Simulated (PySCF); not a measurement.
# Single-point calculation, with input and output: BNH2

System: BNH2, SMILES B[N].
Method: RPA/STO-3G, RHF (PySCF 2.14.0).

The geometry is that of the parent species in another charge or spin state. The geometry comes from this level: GFN2-xTB.

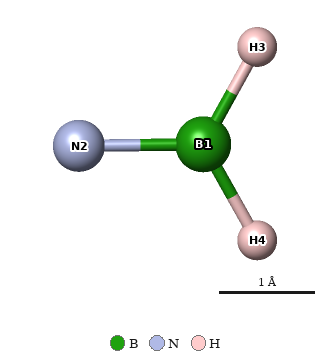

*The structure as given in the input (ball-and-stick view, seen at a tilt; atoms are numbered from 1 in the order of the input).*

Bond lengths as drawn: B–H 1.18 Å and B–N 1.31 Å.

Input (calc.py):
```python
from pyscf import gto
from pyscf.gw.rpa import RPA

mol = gto.M(
    atom='''
B     -0.067558     0.012434    -0.045221
N      1.968679    -0.362185     1.318424
H     -1.997289    -0.895711     0.632302
H      0.096168     1.245443    -1.905486
''',
    spin=0,
    basis='sto-3g',
    verbose=3,
    unit='bohr',
    max_memory=1860,
)

mf = mol.RHF()
mf.conv_tol = 1e-10
mf.kernel()
if not mf.converged:
    mf = mf.newton().run(mf.mo_coeff, mf.mo_occ)

rpa = RPA(mf, frozen=2)
rpa.kernel()
e_exx = mf.e_tot
energy = e_exx + rpa.e_corr
print('E = %.10f Eh' % energy)
```

Run as:
```bash
OMP_NUM_THREADS=1 python calc.py
```

What the program printed:
```
converged SCF energy = -79.1682829137121
E(RPA) = -79.2732801646071  E_corr = -0.102450883441634  E_hf = -79.1708292811654
E = -79.2707337972 Eh
```

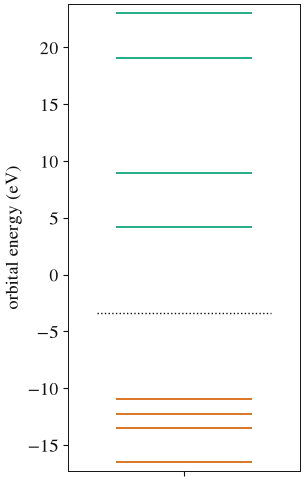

*Orbital energies near the frontier (SCF reference); the dotted line parts filled from empty levels, and levels within 0.02 eV of each other stand side by side.*

Highest filled −10.98 eV, lowest empty 4.20 eV, 15.18 eV apart.

Key numbers:

- outcome: converged
- total energy: −79.270734 hartree
- SCF energy: −79.168283 hartree
- correlation energy: −0.102451 hartree
- basis functions: 12
- HOMO of the SCF reference: −10.98 eV
- LUMO of the SCF reference: 4.20 eV
- hardware: 1 thread of Arm Neoverse V1, 24 GiB of memory available, shared host
- wall time: 0.76 s
- peak memory: 0.12 GiB
